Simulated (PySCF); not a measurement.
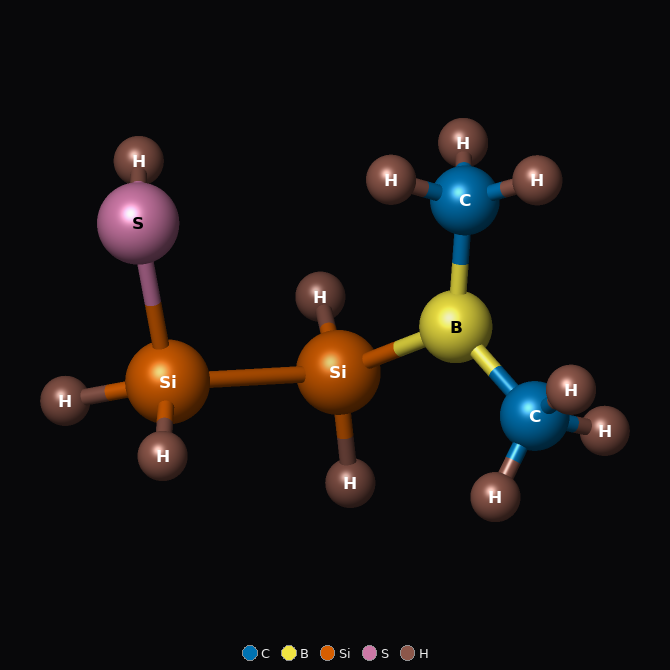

The computed structure is the end point of a GFN2-xTB optimisation. No frequency run is at hand to confirm it as a minimum. Method: CAM-B3LYP/def2-SVPD, gas phase (PySCF 2.14.0). Excitations: vertical, linear response.

Estimate the HOMO energy (Kohn–Sham orbital).

Answer. −8.29 eV.

Estimate the mean static polarisability.

Answer. 118.1 bohr³.

Estimate the dipole moment.

Answer. 1.90 D.

Give the HOMO–LUMO gap at this level.

Answer. 7.65 eV.

The geometry is semi-empirical. Around B, Si such bond lengths and angles can be off by a tenth of an ångström or more and by several degrees, and values that hang on the shape move with them.

Cost: the TDDFT CAM-B3LYP/def2-SVPD run behind this (17 atoms in its input) took 44 s on one thread of Arm Neoverse V2, with a peak memory of 0.96 GiB. The host was shared with other jobs, which can slow a run.
